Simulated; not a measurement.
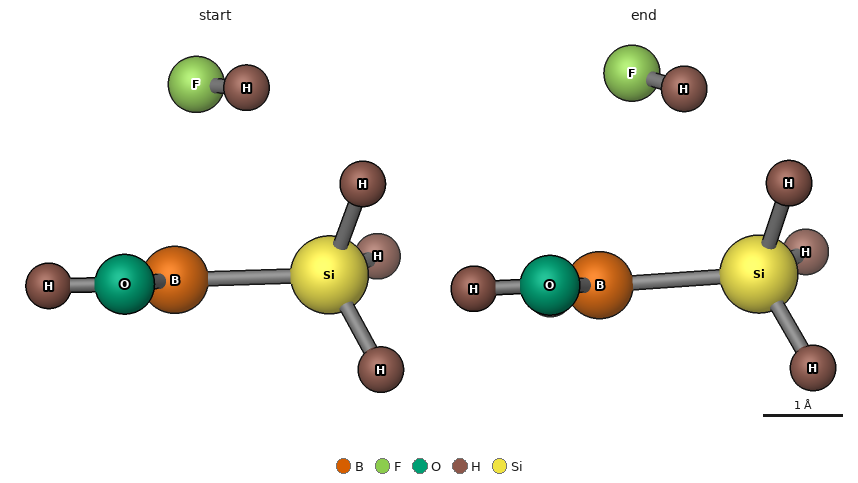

The structure of BSiH6OF before (left) and after (right) a relaxation, at one scale.

The picture is a ball-and-stick view, seen at a tilt.

The run was meant to prepare an end point of a later path (reaction) calculation, from a guessed geometry; whether the relaxed structure still is that end point isn't judged here.

All numbers below come from an electronic-structure code, RKS BLYP/def2-SVP. Settings: no spin polarisation; force threshold 0.03 eV/Å; at most 50 steps.

What changed between the two?

Answer. The largest move after the best rigid fit is that of the F atom, 0.17 Å. By element the largest moves are F 0.17 Å, H 0.12 Å, B 0.09 Å, O 0.05 Å, Si 0.01 Å. Some distances before and after: B–Si 1.980 → 2.045 Å, F–H 0.935 → 0.945 Å, B–O 1.367 → 1.362 Å. Over 6 accepted moves (10 points after the start) the energy falls by 4.18 kJ/mol. The largest force component goes from 0.79 to 0.013 eV/Å. The line search rejected the trial steps at points 2, 5, 7, 9 of the run, counted from 0.

Cost: the BLYP/def2-SVP relaxation behind this (10 atoms in its input) took 10 s on 2 threads of Intel Xeon 6975P-C (Granite Rapids), with a peak memory of 0.16 GiB. The host was shared, so the time is rough. The program was a development build.
